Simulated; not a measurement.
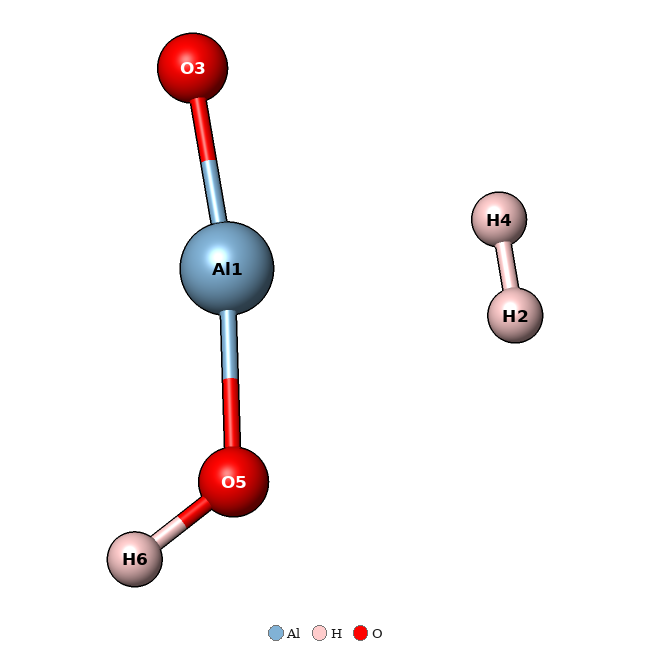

Sticks follow a distance rule. Harmonic vibrations computed with RKS PBE0-D4/def2-TZVP at a stationary point of the same level.

Question: Is this a minimum or a saddle point?

Answer: A minimum: no imaginary frequency, and the lowest mode lies at 202 cm⁻¹.

Question: How many vibrational modes are there, and where do they lie?

Answer: 12 modes: 202, 227, 236, 251, 436, 458, 562, 774, 919, 1179, 3973, 4128 cm⁻¹.

Time and hardware: the PBE0-D4/def2-TZVP vibrational analysis behind this (6 atoms in its input) took 46 s on 2 threads (processor not recorded). The program was a development build.
